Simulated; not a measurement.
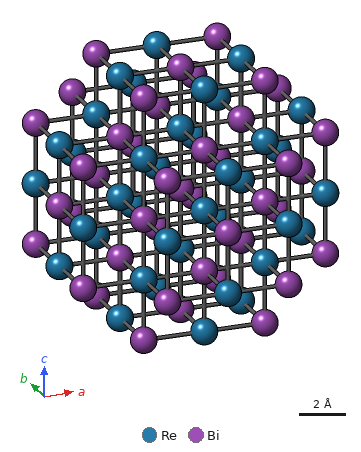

Starting structure of crystalline ReBi (built on the rock salt_225 type). A ball-and-stick model of the conventional cell (4 times the calculation's cell), seen from a free direction. Lengths and directions refer to the drawn axes.

Case: rock salt type (Fm-3m, No. 225).

The calculation used DFT PBE, scalar-relativistic, plane waves, PAW.

The input:
```yaml
crystal:
  lattice:
    - [0.0, 2.8401726792, 2.8401726792]
    - [2.8401726792, 0.0, 2.8401726792]
    - [2.8401726792, 2.8401726792, 0.0]
  atoms:
    - { symbol: Re, position: [0.0, 0.0, 0.0] }
    - { symbol: Bi, position: [0.5, 0.5, 0.5] }
basis:
  ecutwfc: 420
kpoints:
  mp_grid: { grid: [16, 16, 16] }
hamiltonian:
  xc: pbe
scf:
  occupations: { method: gaussian, width: 0.1 }
output:
  forces: true
  stress: true
  eigenvalues: true
relax:
  adjacent_minimum: "off"
  f_tol: 0.01
  max_steps: 80
  cell: { stress_tol: 0.05 }
```

Command:
```bash
dft run input.yaml --threads 1 --pin off --max-ram 2560MiB --backend cpu --events-out ev --progress --plain --runs-dir out
```

Where does the relaxation end?

After 2 accepted moves (4 points after the start) the energy has fallen by 3.9 meV per atom. All forces vanish by symmetry, so only the cell relaxes. The pressure goes from −2.44 to 0.01 GPa. The line search rejected the trial step at point 1 of the run, counted from 0. At 1 point the geometry stayed and the basis and grid were re-selected for the new cell (energy shift of 0.2 meV per atom at most each time). The atoms keep their places relative to the cell (all moves are under 0.005 Å). The volume changes by −2.2 %, with a = b = c 5.680 → 5.638 Å (−0.7 %). Among the contacts that change: Re1–Bi2 2.840 → 2.819 Å. The space group stays Fm-3m (No. 225).

The structure at the end:

```xyz
2
Lattice="0.0000 2.8192 2.8192 2.8192 0.0000 2.8192 2.8192 2.8192 0.0000" Properties=species:S:1:pos:R:3 pbc="T T T"
Re    2.8192    2.8192    5.6384
Bi    2.8192    2.8192    2.8192
```

The PBE cell relaxation behind this (2 atoms in its input) needed 17 s of wall time on one thread of Intel Xeon 6975P-C (Granite Rapids), with a peak memory of 0.47 GiB. The host was shared with other jobs. The program was a development build.
